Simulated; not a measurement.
# Phonon dispersion of SnO

SnO, cubic, space group Pm3̄m (No. 221), with a = 3.081 Å. Frequencies computed with PBEsol from force constants that density-functional perturbation theory gave on 4 × 4 × 4 wavevectors (a plane-wave cutoff of 420 eV and 12 × 12 × 12 k-points), at the computed lattice constants.

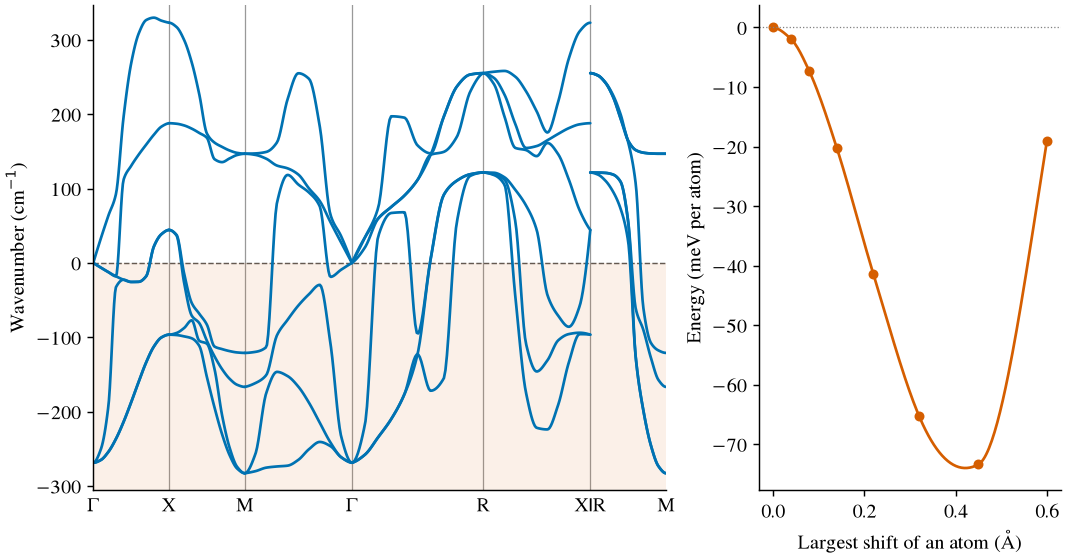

Imaginary frequencies are drawn below zero, as usual. Five branches dip below zero; the softest mode has 283i cm⁻¹, at M. In the harmonic approximation the energy therefore falls when the atoms are displaced along that mode, so this structure of SnO isn't a minimum of the energy with PBEsol. In it O has 96 % of the kinetic energy. The right-hand panel shows the energy as the atoms are moved along this pattern in the fixed cell: it falls to −73.4 meV per atom at a shift of about 0.45 Å and then rises again, one side of a double well. Interpolated over the whole Brillouin zone, roughly 46 % of the modes are imaginary. Vibrations at finite temperature, which this calculation leaves out, can still hold such a structure together.

This is a hypothetical crystal: its structure was drawn up for calculations, not measured.

The run (DFPT phonons, PBEsol, SnO, 2 atoms, k-mesh 12×12×12, cutoff 420 eV, q-mesh 4×4×4) took 2.5 min on 4 threads of Arm Neoverse V2, shared host.
